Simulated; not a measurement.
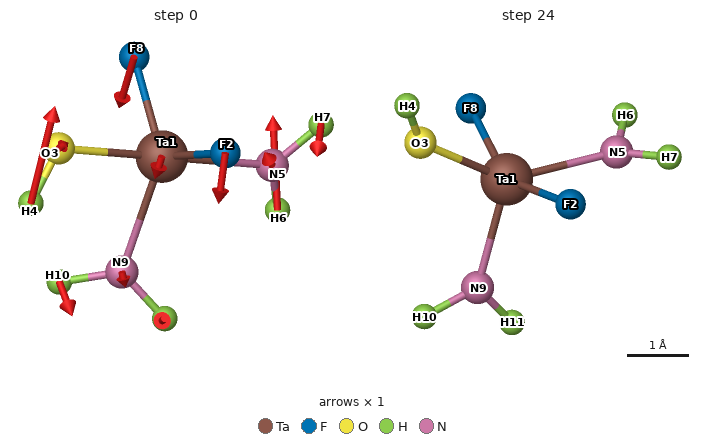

The structure of TaN2H5OF2 before (left) and after (right) a relaxation, at one scale. The red arrows give the displacements, at their true length.

Style: ball-and-stick. Shown at a tilt.

The run prepares the start of a later molecular dynamics calculation, from a guessed geometry.

Computed with RKS PBE-D4/def2-SVP.

Input file:
```yaml
crystal:
  periodic: [false, false, false]
  atoms:
    - { symbol: Ta, position_ang: [0.0, 0.0, 0.0] }
    - { symbol: F, position_ang: [1.93, 0.0, 0.0] }
    - { symbol: O, position_ang: [0.0, 0.0, 2.02] }
    - { symbol: H, position_ang: [-0.2547, -0.9174, 2.3571] }
    - { symbol: "N", position_ang: [0.0, 0.0, -2.16] }
    - { symbol: H, position_ang: [-0.6116, -0.6845, -2.69] }
    - { symbol: H, position_ang: [0.6116, 0.6845, -2.69] }
    - { symbol: F, position_ang: [-0.965, 1.6714, 0.0] }
    - { symbol: "N", position_ang: [-1.08, -1.8706, 0.0] }
    - { symbol: H, position_ang: [-1.8056, -2.0636, 0.7482] }
    - { symbol: H, position_ang: [-0.8844, -2.5955, -0.7482] }
basis:
  gaussian: { orbitals: def2-SVP }
hamiltonian:
  xc: pbe
  dispersion: d4
relax:
  f_tol: 0.02
  max_steps: 40
```

Command:
```bash
dft run input.yaml --threads 2 --pin off --max-ram 3072MiB --backend cpu --events-out ev --progress --plain --runs-dir out
```

**Summarise the run.**

The energy falls by 150.2 kJ/mol in 23 accepted moves (24 points after the start). The largest force component goes from 2 to 0.017 eV/Å. The line search rejected the trial step at point 21 of the run, counted from 0. H4 moves most after the best rigid fit: 1.74 Å. Largest moves by element: H 1.74 Å, F 1.12 Å, Ta 0.44 Å, N 0.34 Å, O 0.23 Å. Among the contacts that change: Ta1–N9 2.160 → 1.967 Å, Ta1–N5 2.160 → 2.001 Å, Ta1–O3 2.020 → 1.919 Å, O3–H4 1.010 → 0.970 Å. Among the angles between lasting bonds that change: O3–Ta1–N5 180.0° → 144.7°, Ta1–O3–H4 109.5° → 144.0°, F2–Ta1–F8 120.0° → 153.0°. Among other motions, groups turn about Ta1–N9 by about 35°.

A run of the PBE-D4/def2-SVP relaxation behind this (11 atoms in its input) took 2.2 min (wall time) on 2 threads of Intel Xeon Platinum 8259CL (Skylake/Cascade Lake), with a peak memory of 0.19 GiB. The host was shared with other jobs. The program was a development build.
